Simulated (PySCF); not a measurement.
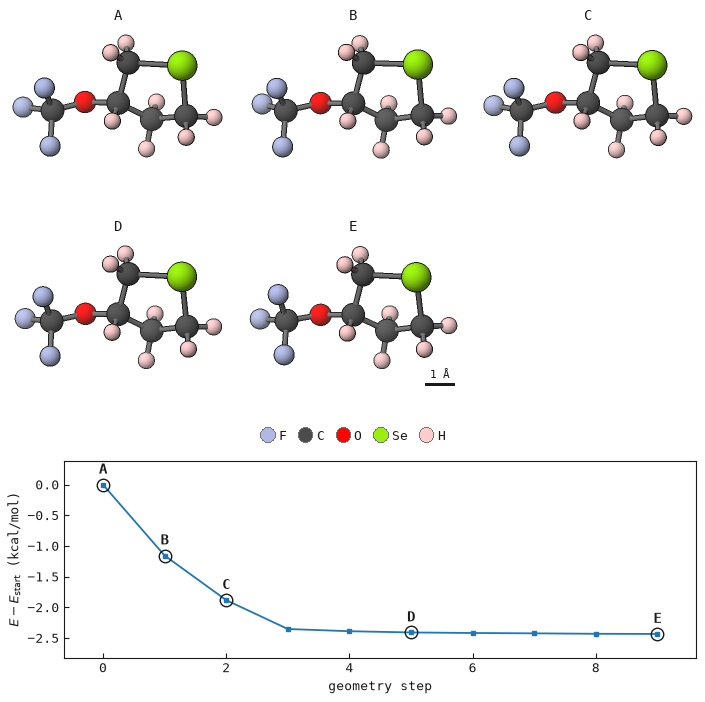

Frames of a relaxation of C5H7F3OSe, marked on the history of the run. A ball-and-stick model, seen at a tilt.

The start comes from GFN2-xTB. Its atoms were then displaced at random by about 0.01 Å.

These are results of PBE0-D3(BJ)/def2-SVP geometry optimisation, gas phase in PySCF, not measurements. 

Describe the path.

Answer. After 9 geometry steps the energy has fallen by 2.43 kcal/mol. An F atom moves most after the best rigid fit: 0.20 Å. Largest moves by element: F 0.20 Å, H 0.13 Å, O 0.07 Å, Se 0.06 Å, C 0.05 Å. Some distances before and after: C–F 1.354 → 1.319 Å, C–O 1.313 → 1.334 Å, C–O 1.449 → 1.430 Å, C–H 1.077 → 1.097 Å. Bond angles that change, for instance: F–C–O 115.3° → 112.4°, F–C–F 105.8° → 108.4°, F–C–F 103.9° → 106.5°. From step 0 to 1: an F atom moves most (0.22 Å), energy −1.15 kcal/mol. From step 1 to 2: an F atom moves most (0.16 Å), energy −0.73 kcal/mol. From step 2 to 5: an F atom moves most (0.11 Å), energy −0.53 kcal/mol. From step 5 to 9: an F atom moves most (0.09 Å), energy −0.02 kcal/mol.

```csv
step,"E − E(0), kcal/mol"
0,0.00
1,-1.15
2,-1.88
3,-2.35
4,-2.39
5,-2.41
6,-2.42
7,-2.42
8,-2.43
9,-2.43
```

The PBE0-D3(BJ)/def2-SVP geometry optimisation behind this (17 atoms in its input) took 3.7 min (wall time) on one thread of AMD EPYC 7R43, with a peak memory of 0.91 GiB. The host was shared, so the time is rough.
